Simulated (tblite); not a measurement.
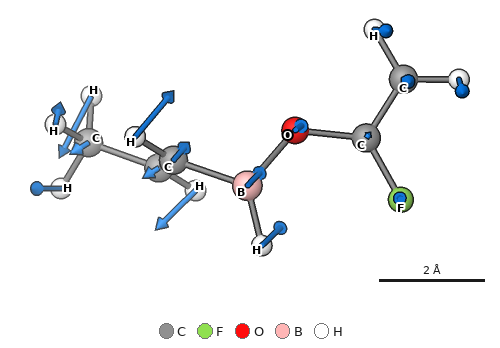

This is a relaxation of C5H8BFO. The starting structure is drawn; blue arrows show the displacements, at their true length. The two geometries are superimposed by the best rigid fit.

A ball-and-stick model, seen at a tilt.

Level of theory: GFN2-xTB geometry optimisation, gas phase (tblite 0.8.0). 

### Describe the change and its energy.

Over 149 geometry steps the energy falls by 93.3 kJ/mol. The atom that moves furthest after the best rigid fit is an H atom (1.47 Å). Largest moves by element: H 1.47 Å, B 0.88 Å, C 0.77 Å, O 0.61 Å, F 0.36 Å. Some distances before and after: B–O 1.484 → 1.359 Å, C–H 1.139 → 1.087 Å, C–O 1.370 → 1.321 Å, C–H 1.099 → 1.072 Å. Among the angles between lasting bonds that change: C–C–C 115.4° → 125.4°, F–C–O 124.5° → 115.2°, C–C–O 116.7° → 125.3°. Groups turn about B–C by about 65°, B–O by about 30°, C–O by about 30°. Cost: 2.6 s on 1 thread of Intel(R) Xeon(R) Processor @ 2.50GHz (shared host).
